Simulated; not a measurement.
## Molecular dynamics, with input and output: AlNH$_{3}$F (part 1 of 5)

System: AlNH$_{3}$F.
Method: RKS revPBE/6-31G*.

It belongs to a series of runs on one base structure; here: dynamics from the highest image of the converged band. Figures and captions count atoms from 1; the log counts them from 0 in places.

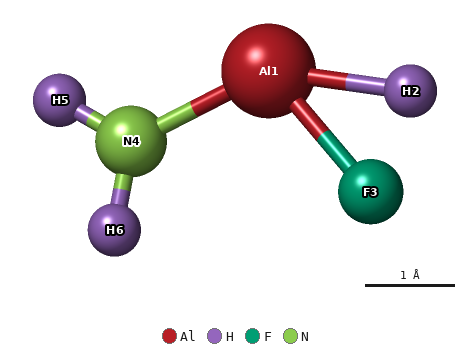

**Figure 1.** The structure as given in the input (ball-and-stick view, seen at a tilt; atoms are numbered from 1 in the order of the input). Sticks mark near contacts. Bond lengths as drawn: Al–F 1.93 Å, Al–H 1.76 Å, Al–N 1.81 Å and H–N 1.02 Å.

The input
```yaml
crystal:
  periodic: [false, false, false]
  atoms:
    - { symbol: Al, position_ang: [-0.343367, -0.328266, 0.536262] }
    - { symbol: H, position_ang: [1.305379, -0.104278, 1.106294] }
    - { symbol: F, position_ang: [1.357792, 0.411046, -0.000423] }
    - { symbol: "N", position_ang: [-1.507363, -0.056302, -0.818484] }
    - { symbol: H, position_ang: [-2.488179, -0.339077, -0.829659] }
    - { symbol: H, position_ang: [-1.26726, 0.416876, -1.693088] }
basis:
  gaussian: { orbitals: "6-31G*" }
hamiltonian:
  xc: revpbe
md:
  timestep: 0.5
  n_steps: 200
  ensemble: nve
  temperature: 300.0
  initial_velocities: maxwell_boltzmann
  seed: 6204
```

Launch command:
```bash
dft run input.yaml --threads 1 --pin off --max-ram 2048MiB --backend cpu --events-out ev --progress --plain --runs-dir out
```

What the program printed
```
Engine: dft, aarch64-unknown-linux-gnu
Functional definition: revPBE
  parameter kappa = 1.245
  parameter beta = 0.06672455060314922
  exchange = pbe_x(kappa = kappa, mu = beta*pi^2/3)
  correlation = pbe_c(beta = beta)
648 factors; their error is unknown
mean field evaluation 1: about -10839.3677 eV, gradient 6.9e1 eV
mean field evaluation 2: about -10784.3137 eV, gradient 1.4e2 eV
mean field evaluation 4: about -10846.9916 eV, gradient 2.6e1 eV
mean field evaluation 8: about -10848.8332 eV, gradient 9.2e-2 eV
mean field evaluation 16: about -10848.8132 eV, gradient 6.4e-5 eV
mean field -10848.81317681 eV, -398.6865306582 hartree, gradient 6.4e-5 eV, S^2 0.000000; 0 other end points of the search recorded, 0 dependent functions left out
the calculation of the forces begins
reference -10848.81322236 eV, -398.6865323318 hartree; 16, 16 occupied and 39, 39 virtual orbitals, 648 factors
md step     0: t =     0.00 fs  T =   300.0 K  F+E_penalty+E_count = -10848.81317681 eV  E_kin = 0.155112 eV  conserved = -10848.65806481 eV  (26 SCF iters)
these checks for a lower state are left out or cut short: starts, cluster_reference, orbital_swaps, neighbouring_geometries, increment
648 factors; their error is unknown
mean field -10848.81248373 eV, -398.6865051880 hartree, gradient 2.2e-5 eV, S^2 0.000000; 0 other end points of the search recorded, 0 dependent functions left out
the calculation of the forces begins
reference -10848.81252931 eV, -398.6865068630 hartree; 16, 16 occupied and 39, 39 virtual orbitals, 648 factors
md step     1: t =     0.50 fs  T =   298.7 K  F+E_penalty+E_count = -10848.81248373 eV  E_kin = 0.154428 eV  conserved = -10848.65805526 eV  (29 SCF iters)
[... from here on the SCF iterations and repeated set-up lines of each step are left out, up to the last step ...]
md step     2: t =     1.00 fs  T =   295.0 K  F+E_penalty+E_count = -10848.81057995 eV  E_kin = 0.152537 eV  conserved = -10848.65804336 eV  (28 SCF iters)
md step     3: t =     1.50 fs  T =   289.4 K  F+E_penalty+E_count = -10848.80763890 eV  E_kin = 0.149607 eV  conserved = -10848.65803154 eV  (29 SCF iters)
md step     4: t =     2.00 fs  T =   282.0 K  F+E_penalty+E_count = -10848.80384596 eV  E_kin = 0.145825 eV  conserved = -10848.65802095 eV  (30 SCF iters)
md step     5: t =     2.50 fs  T =   273.4 K  F+E_penalty+E_count = -10848.79938126 eV  E_kin = 0.141370 eV  conserved = -10848.65801098 eV  (30 SCF iters)
md step     6: t =     3.00 fs  T =   263.9 K  F+E_penalty+E_count = -10848.79442553 eV  E_kin = 0.136425 eV  conserved = -10848.65800025 eV  (30 SCF iters)
md step     7: t =     3.50 fs  T =   253.7 K  F+E_penalty+E_count = -10848.78917782 eV  E_kin = 0.131190 eV  conserved = -10848.65798750 eV  (30 SCF iters)
md step     8: t =     4.00 fs  T =   243.5 K  F+E_penalty+E_count = -10848.78387017 eV  E_kin = 0.125898 eV  conserved = -10848.65797263 eV  (30 SCF iters)
md step     9: t =     4.50 fs  T =   233.7 K  F+E_penalty+E_count = -10848.77876535 eV  E_kin = 0.120808 eV  conserved = -10848.65795689 eV  (30 SCF iters)
md step    10: t =     5.00 fs  T =   224.7 K  F+E_penalty+E_count = -10848.77413424 eV  E_kin = 0.116192 eV  conserved = -10848.65794251 eV  (30 SCF iters)
md step    11: t =     5.50 fs  T =   217.2 K  F+E_penalty+E_count = -10848.77021927 eV  E_kin = 0.112287 eV  conserved = -10848.65793178 eV  (30 SCF iters)
md step    12: t =     6.00 fs  T =   211.3 K  F+E_penalty+E_count = -10848.76719717 eV  E_kin = 0.109271 eV  conserved = -10848.65792612 eV  (30 SCF iters)
md step    13: t =     6.50 fs  T =   207.4 K  F+E_penalty+E_count = -10848.76515505 eV  E_kin = 0.107229 eV  conserved = -10848.65792572 eV  (30 SCF iters)
md step    14: t =     7.00 fs  T =   205.3 K  F+E_penalty+E_count = -10848.76408898 eV  E_kin = 0.106160 eV  conserved = -10848.65792914 eV  (30 SCF iters)
md step    15: t =     7.50 fs  T =   205.0 K  F+E_penalty+E_count = -10848.76392843 eV  E_kin = 0.105995 eV  conserved = -10848.65793385 eV  (30 SCF iters)
md step    16: t =     8.00 fs  T =   206.3 K  F+E_penalty+E_count = -10848.76458027 eV  E_kin = 0.106644 eV  conserved = -10848.65793629 eV  (30 SCF iters)
md step    17: t =     8.50 fs  T =   209.0 K  F+E_penalty+E_count = -10848.76598302 eV  E_kin = 0.108049 eV  conserved = -10848.65793397 eV  (27 SCF iters)
md step    18: t =     9.00 fs  T =   213.2 K  F+E_penalty+E_count = -10848.76815168 eV  E_kin = 0.110226 eV  conserved = -10848.65792529 eV  (30 SCF iters)
md step    19: t =     9.50 fs  T =   219.1 K  F+E_penalty+E_count = -10848.77120346 eV  E_kin = 0.113293 eV  conserved = -10848.65791066 eV  (30 SCF iters)
md step    20: t =    10.00 fs  T =   227.2 K  F+E_penalty+E_count = -10848.77535550 eV  E_kin = 0.117464 eV  conserved = -10848.65789162 eV  (30 SCF iters)
md step    21: t =    10.50 fs  T =   238.0 K  F+E_penalty+E_count = -10848.78090287 eV  E_kin = 0.123033 eV  conserved = -10848.65786997 eV  (30 SCF iters)
md step    22: t =    11.00 fs  T =   252.1 K  F+E_penalty+E_count = -10848.78819314 eV  E_kin = 0.130347 eV  conserved = -10848.65784626 eV  (30 SCF iters)
md step    23: t =    11.50 fs  T =   270.4 K  F+E_penalty+E_count = -10848.79761793 eV  E_kin = 0.139799 eV  conserved = -10848.65781932 eV  (30 SCF iters)
md step    24: t =    12.00 fs  T =   293.7 K  F+E_penalty+E_count = -10848.80963183 eV  E_kin = 0.151845 eV  conserved = -10848.65778649 eV  (30 SCF iters)
md step    25: t =    12.50 fs  T =   323.1 K  F+E_penalty+E_count = -10848.82479365 eV  E_kin = 0.167049 eV  conserved = -10848.65774449 eV  (30 SCF iters)
md step    26: t =    13.00 fs  T =   360.0 K  F+E_penalty+E_count = -10848.84381242 eV  E_kin = 0.186121 eV  conserved = -10848.65769175 eV  (30 SCF iters)
md step    27: t =    13.50 fs  T =   406.0 K  F+E_penalty+E_count = -10848.86757197 eV  E_kin = 0.209943 eV  conserved = -10848.65762935 eV  (30 SCF iters)
md step    28: t =    14.00 fs  T =   463.3 K  F+E_penalty+E_count = -10848.89711774 eV  E_kin = 0.239558 eV  conserved = -10848.65756017 eV  (30 SCF iters)
md step    29: t =    14.50 fs  T =   534.0 K  F+E_penalty+E_count = -10848.93360586 eV  E_kin = 0.276116 eV  conserved = -10848.65749010 eV  (29 SCF iters)
md step    30: t =    15.00 fs  T =   620.4 K  F+E_penalty+E_count = -10848.97821810 eV  E_kin = 0.320793 eV  conserved = -10848.65742537 eV  (29 SCF iters)
md step    31: t =    15.50 fs  T =   724.7 K  F+E_penalty+E_count = -10849.03206600 eV  E_kin = 0.374694 eV  conserved = -10848.65737241 eV  (29 SCF iters)
md step    32: t =    16.00 fs  T =   848.6 K  F+E_penalty+E_count = -10849.09609816 eV  E_kin = 0.438762 eV  conserved = -10848.65733653 eV  (29 SCF iters)
md step    33: t =    16.50 fs  T =   993.5 K  F+E_penalty+E_count = -10849.17102521 eV  E_kin = 0.513703 eV  conserved = -10848.65732208 eV  (29 SCF iters)
md step    34: t =    17.00 fs  T =  1160.3 K  F+E_penalty+E_count = -10849.25726507 eV  E_kin = 0.599933 eV  conserved = -10848.65733247 eV  (29 SCF iters)
md step    35: t =    17.50 fs  T =  1349.1 K  F+E_penalty+E_count = -10849.35490417 eV  E_kin = 0.697533 eV  conserved = -10848.65737162 eV  (29 SCF iters)
md step    36: t =    18.00 fs  T =  1559.3 K  F+E_penalty+E_count = -10849.46365655 eV  E_kin = 0.806212 eV  conserved = -10848.65744495 eV  (27 SCF iters)
md step    37: t =    18.50 fs  T =  1789.5 K  F+E_penalty+E_count = -10849.58280683 eV  E_kin = 0.925249 eV  conserved = -10848.65755831 eV  (29 SCF iters)
md step    38: t =    19.00 fs  T =  2037.4 K  F+E_penalty+E_count = -10849.71113898 eV  E_kin = 1.053421 eV  conserved = -10848.65771825 eV  (29 SCF iters)
md step    39: t =    19.50 fs  T =  2299.5 K  F+E_penalty+E_count = -10849.84685460 eV  E_kin = 1.188926 eV  conserved = -10848.65792900 eV  (29 SCF iters)
md step    40: t =    20.00 fs  T =  2571.0 K  F+E_penalty+E_count = -10849.98752104 eV  E_kin = 1.329334 eV  conserved = -10848.65818696 eV  (29 SCF iters)
md step    41: t =    20.50 fs  T =  2846.3 K  F+E_penalty+E_count = -10850.13010802 eV  E_kin = 1.471626 eV  conserved = -10848.65848180 eV  (29 SCF iters)
md step    42: t =    21.00 fs  T =  3118.4 K  F+E_penalty+E_count = -10850.27112712 eV  E_kin = 1.612335 eV  conserved = -10848.65879210 eV  (29 SCF iters)
md step    43: t =    21.50 fs  T =  3380.4 K  F+E_penalty+E_count = -10850.40690067 eV  E_kin = 1.747809 eV  conserved = -10848.65909174 eV  (29 SCF iters)
md step    44: t =    22.00 fs  T =  3625.5 K  F+E_penalty+E_count = -10850.53389773 eV  E_kin = 1.874540 eV  conserved = -10848.65935751 eV  (29 SCF iters)
md step    45: t =    22.50 fs  T =  3847.8 K  F+E_penalty+E_count = -10850.64904387 eV  E_kin = 1.989473 eV  conserved = -10848.65957086 eV  (29 SCF iters)
md step    46: t =    23.00 fs  T =  4042.7 K  F+E_penalty+E_count = -10850.74995652 eV  E_kin = 2.090233 eV  conserved = -10848.65972361 eV  (28 SCF iters)
md step    47: t =    23.50 fs  T =  4207.1 K  F+E_penalty+E_count = -10850.83505046 eV  E_kin = 2.175234 eV  conserved = -10848.65981615 eV  (28 SCF iters)
md step    48: t =    24.00 fs  T =  4339.4 K  F+E_penalty+E_count = -10850.90352276 eV  E_kin = 2.243668 eV  conserved = -10848.65985507 eV  (29 SCF iters)
md step    49: t =    24.50 fs  T =  4439.5 K  F+E_penalty+E_count = -10850.95525241 eV  E_kin = 2.295402 eV  conserved = -10848.65985060 eV  (29 SCF iters)
md step    50: t =    25.00 fs  T =  4508.0 K  F+E_penalty+E_count = -10850.99065471 eV  E_kin = 2.330842 eV  conserved = -10848.65981320 eV  (29 SCF iters)
md step    51: t =    25.50 fs  T =  4546.6 K  F+E_penalty+E_count = -10851.01053005 eV  E_kin = 2.350777 eV  conserved = -10848.65975320 eV  (29 SCF iters)
md step    52: t =    26.00 fs  T =  4557.2 K  F+E_penalty+E_count = -10851.01593005 eV  E_kin = 2.356252 eV  conserved = -10848.65967755 eV  (29 SCF iters)
md step    53: t =    26.50 fs  T =  4542.2 K  F+E_penalty+E_count = -10851.00806702 eV  E_kin = 2.348475 eV  conserved = -10848.65959164 eV  (29 SCF iters)
md step    54: t =    27.00 fs  T =  4504.0 K  F+E_penalty+E_count = -10850.98825541 eV  E_kin = 2.328757 eV  conserved = -10848.65949889 eV  (29 SCF iters)
md step    55: t =    27.50 fs  T =  4445.5 K  F+E_penalty+E_count = -10850.95787934 eV  E_kin = 2.298478 eV  conserved = -10848.65940169 eV  (26 SCF iters)
md step    56: t =    28.00 fs  T =  4369.2 K  F+E_penalty+E_count = -10850.91837028 eV  E_kin = 2.259067 eV  conserved = -10848.65930298 eV  (29 SCF iters)
md step    57: t =    28.50 fs  T =  4278.1 K  F+E_penalty+E_count = -10850.87117939 eV  E_kin = 2.211974 eV  conserved = -10848.65920540 eV  (29 SCF iters)
md step    58: t =    29.00 fs  T =  4175.0 K  F+E_penalty+E_count = -10850.81774306 eV  E_kin = 2.158632 eV  conserved = -10848.65911148 eV  (29 SCF iters)
md step    59: t =    29.50 fs  T =  4062.4 K  F+E_penalty+E_count = -10850.75944959 eV  E_kin = 2.100427 eV  conserved = -10848.65902213 eV  (29 SCF iters)
md step    60: t =    30.00 fs  T =  3943.0 K  F+E_penalty+E_count = -10850.69762713 eV  E_kin = 2.038691 eV  conserved = -10848.65893620 eV  (29 SCF iters)
md step    61: t =    30.50 fs  T =  3819.3 K  F+E_penalty+E_count = -10850.63356245 eV  E_kin = 1.974712 eV  conserved = -10848.65885057 eV  (29 SCF iters)
md step    62: t =    31.00 fs  T =  3693.7 K  F+E_penalty+E_count = -10850.56854826 eV  E_kin = 1.909787 eV  conserved = -10848.65876143 eV  (29 SCF iters)
md step    63: t =    31.50 fs  T =  3568.9 K  F+E_penalty+E_count = -10850.50393945 eV  E_kin = 1.845273 eV  conserved = -10848.65866658 eV  (29 SCF iters)
md step    64: t =    32.00 fs  T =  3447.7 K  F+E_penalty+E_count = -10850.44118804 eV  E_kin = 1.782622 eV  conserved = -10848.65856638 eV  (29 SCF iters)
md step    65: t =    32.50 fs  T =  3333.1 K  F+E_penalty+E_count = -10850.38183441 eV  E_kin = 1.723369 eV  conserved = -10848.65846508 eV  (29 SCF iters)
md step    66: t =    33.00 fs  T =  3228.1 K  F+E_penalty+E_count = -10850.32744165 eV  E_kin = 1.669072 eV  conserved = -10848.65836967 eV  (29 SCF iters)
md step    67: t =    33.50 fs  T =  3135.5 K  F+E_penalty+E_count = -10850.27948287 eV  E_kin = 1.621193 eV  conserved = -10848.65828951 eV  (29 SCF iters)
md step    68: t =    34.00 fs  T =  3057.7 K  F+E_penalty+E_count = -10850.23919716 eV  E_kin = 1.580963 eV  conserved = -10848.65823449 eV  (29 SCF iters)
md step    69: t =    34.50 fs  T =  2996.3 K  F+E_penalty+E_count = -10850.20743967 eV  E_kin = 1.549227 eV  conserved = -10848.65821282 eV  (29 SCF iters)
md step    70: t =    35.00 fs  T =  2952.0 K  F+E_penalty+E_count = -10850.18455292 eV  E_kin = 1.526322 eV  conserved = -10848.65823116 eV  (29 SCF iters)
md step    71: t =    35.50 fs  T =  2924.3 K  F+E_penalty+E_count = -10850.17026951 eV  E_kin = 1.511976 eV  conserved = -10848.65829370 eV  (29 SCF iters)
md step    72: t =    36.00 fs  T =  2911.3 K  F+E_penalty+E_count = -10850.16365332 eV  E_kin = 1.505251 eV  conserved = -10848.65840215 eV  (29 SCF iters)
md step    73: t =    36.50 fs  T =  2909.9 K  F+E_penalty+E_count = -10850.16307770 eV  E_kin = 1.504521 eV  conserved = -10848.65855710 eV  (26 SCF iters)
md step    74: t =    37.00 fs  T =  2915.6 K  F+E_penalty+E_count = -10850.16622893 eV  E_kin = 1.507471 eV  conserved = -10848.65875785 eV  (28 SCF iters)
md step    75: t =    37.50 fs  T =  2922.7 K  F+E_penalty+E_count = -10850.17012997 eV  E_kin = 1.511128 eV  conserved = -10848.65900219 eV  (28 SCF iters)
md step    76: t =    38.00 fs  T =  2924.2 K  F+E_penalty+E_count = -10850.17118889 eV  E_kin = 1.511904 eV  conserved = -10848.65928507 eV  (29 SCF iters)
md step    77: t =    38.50 fs  T =  2912.2 K  F+E_penalty+E_count = -10850.16529684 eV  E_kin = 1.505702 eV  conserved = -10848.65959463 eV  (29 SCF iters)
md step    78: t =    39.00 fs  T =  2878.1 K  F+E_penalty+E_count = -10850.14801834 eV  E_kin = 1.488106 eV  conserved = -10848.65991283 eV  (29 SCF iters)
md step    79: t =    39.50 fs  T =  2813.5 K  F+E_penalty+E_count = -10850.11489771 eV  E_kin = 1.454690 eV  conserved = -10848.66020792 eV  (30 SCF iters)
md step    80: t =    40.00 fs  T =  2710.7 K  F+E_penalty+E_count = -10850.06195608 eV  E_kin = 1.401522 eV  conserved = -10848.66043393 eV  (30 SCF iters)
md step    81: t =    40.50 fs  T =  2564.3 K  F+E_penalty+E_count = -10849.98638873 eV  E_kin = 1.325852 eV  conserved = -10848.66053633 eV  (30 SCF iters)
md step    82: t =    41.00 fs  T =  2373.0 K  F+E_penalty+E_count = -10849.88738775 eV  E_kin = 1.226928 eV  conserved = -10848.66045962 eV  (30 SCF iters)
md step    83: t =    41.50 fs  T =  2140.7 K  F+E_penalty+E_count = -10849.76698098 eV  E_kin = 1.106826 eV  conserved = -10848.66015517 eV  (30 SCF iters)
md step    84: t =    42.00 fs  T =  1878.2 K  F+E_penalty+E_count = -10849.63071936 eV  E_kin = 0.971116 eV  conserved = -10848.65960379 eV  (30 SCF iters)
md step    85: t =    42.50 fs  T =  1603.5 K  F+E_penalty+E_count = -10849.48792327 eV  E_kin = 0.829091 eV  conserved = -10848.65883199 eV  (30 SCF iters)
md step    86: t =    43.00 fs  T =  1340.9 K  F+E_penalty+E_count = -10849.35121679 eV  E_kin = 0.693292 eV  conserved = -10848.65792527 eV  (30 SCF iters)
md step    87: t =    43.50 fs  T =  1118.2 K  F+E_penalty+E_count = -10849.23516143 eV  E_kin = 0.578135 eV  conserved = -10848.65702609 eV  (30 SCF iters)
md step    88: t =    44.00 fs  T =   962.6 K  F+E_penalty+E_count = -10849.15401361 eV  E_kin = 0.497700 eV  conserved = -10848.65631399 eV  (30 SCF iters)
md step    89: t =    44.50 fs  T =   895.5 K  F+E_penalty+E_count = -10849.11895271 eV  E_kin = 0.462997 eV  conserved = -10848.65595615 eV  (30 SCF iters)
md step    90: t =    45.00 fs  T =   927.3 K  F+E_penalty+E_count = -10849.13551901 eV  E_kin = 0.479467 eV  conserved = -10848.65605217 eV  (30 SCF iters)
md step    91: t =    45.50 fs  T =  1055.1 K  F+E_penalty+E_count = -10849.20212214 eV  E_kin = 0.545531 eV  conserved = -10848.65659147 eV  (28 SCF iters)
md step    92: t =    46.00 fs  T =  1262.5 K  F+E_penalty+E_count = -10849.31022892 eV  E_kin = 0.652776 eV  conserved = -10848.65745292 eV  (30 SCF iters)
md step    93: t =    46.50 fs  T =  1523.6 K  F+E_penalty+E_count = -10849.44622486 eV  E_kin = 0.787779 eV  conserved = -10848.65844620 eV  (30 SCF iters)
md step    94: t =    47.00 fs  T =  1808.2 K  F+E_penalty+E_count = -10849.59431301 eV  E_kin = 0.934936 eV  conserved = -10848.65937701 eV  (30 SCF iters)
md step    95: t =    47.50 fs  T =  2087.6 K  F+E_penalty+E_count = -10849.73948322 eV  E_kin = 1.079381 eV  conserved = -10848.66010187 eV  (29 SCF iters)
md step    96: t =    48.00 fs  T =  2338.7 K  F+E_penalty+E_count = -10849.86974017 eV  E_kin = 1.209191 eV  conserved = -10848.66054870 eV  (29 SCF iters)
md step    97: t =    48.50 fs  T =  2546.3 K  F+E_penalty+E_count = -10849.97723551 eV  E_kin = 1.316516 eV  conserved = -10848.66071932 eV  (30 SCF iters)
md step    98: t =    49.00 fs  T =  2703.2 K  F+E_penalty+E_count = -10850.05830999 eV  E_kin = 1.397644 eV  conserved = -10848.66066605 eV  (29 SCF iters)
md step    99: t =    49.50 fs  T =  2808.9 K  F+E_penalty+E_count = -10850.11278457 eV  E_kin = 1.452328 eV  conserved = -10848.66045643 eV  (29 SCF iters)
md step   100: t =    50.00 fs  T =  2867.9 K  F+E_penalty+E_count = -10850.14296346 eV  E_kin = 1.482805 eV  conserved = -10848.66015880 eV  (30 SCF iters)
md step   101: t =    50.50 fs  T =  2887.2 K  F+E_penalty+E_count = -10850.15262613 eV  E_kin = 1.492798 eV  conserved = -10848.65982773 eV  (30 SCF iters)
md step   102: t =    51.00 fs  T =  2875.4 K  F+E_penalty+E_count = -10850.14619808 eV  E_kin = 1.486697 eV  conserved = -10848.65950154 eV  (30 SCF iters)
md step   103: t =    51.50 fs  T =  2841.1 K  F+E_penalty+E_count = -10850.12816848 eV  E_kin = 1.468967 eV  conserved = -10848.65920156 eV  (30 SCF iters)
md step   104: t =    52.00 fs  T =  2792.4 K  F+E_penalty+E_count = -10850.10274236 eV  E_kin = 1.443805 eV  conserved = -10848.65893783 eV  (30 SCF iters)
md step   105: t =    52.50 fs  T =  2736.7 K  F+E_penalty+E_count = -10850.07367117 eV  E_kin = 1.414960 eV  conserved = -10848.65871153 eV  (29 SCF iters)
md step   106: t =    53.00 fs  T =  2680.0 K  F+E_penalty+E_count = -10850.04420144 eV  E_kin = 1.385679 eV  conserved = -10848.65852294 eV  (29 SCF iters)
md step   107: t =    53.50 fs  T =  2627.8 K  F+E_penalty+E_count = -10850.01706334 eV  E_kin = 1.358694 eV  conserved = -10848.65836958 eV  (29 SCF iters)
md step   108: t =    54.00 fs  T =  2584.4 K  F+E_penalty+E_count = -10849.99449233 eV  E_kin = 1.336244 eV  conserved = -10848.65824795 eV  (29 SCF iters)
md step   109: t =    54.50 fs  T =  2553.2 K  F+E_penalty+E_count = -10849.97826788 eV  E_kin = 1.320113 eV  conserved = -10848.65815479 eV  (30 SCF iters)
md step   110: t =    55.00 fs  T =  2536.9 K  F+E_penalty+E_count = -10849.96975309 eV  E_kin = 1.311666 eV  conserved = -10848.65808684 eV  (26 SCF iters)
md step   111: t =    55.50 fs  T =  2537.3 K  F+E_penalty+E_count = -10849.96993538 eV  E_kin = 1.311894 eV  conserved = -10848.65804098 eV  (29 SCF iters)
md step   112: t =    56.00 fs  T =  2555.8 K  F+E_penalty+E_count = -10849.97947353 eV  E_kin = 1.321461 eV  conserved = -10848.65801272 eV  (29 SCF iters)
md step   113: t =    56.50 fs  T =  2593.2 K  F+E_penalty+E_count = -10849.99876411 eV  E_kin = 1.340767 eV  conserved = -10848.65799717 eV  (29 SCF iters)
```

Time and hardware: the revPBE/6-31G* dynamics run behind this (6 atoms in its input) took 3.6 min of wall time on one thread of Arm Neoverse V2, with a peak memory of 0.091 GiB. The host was shared with other jobs. The program was a development build.
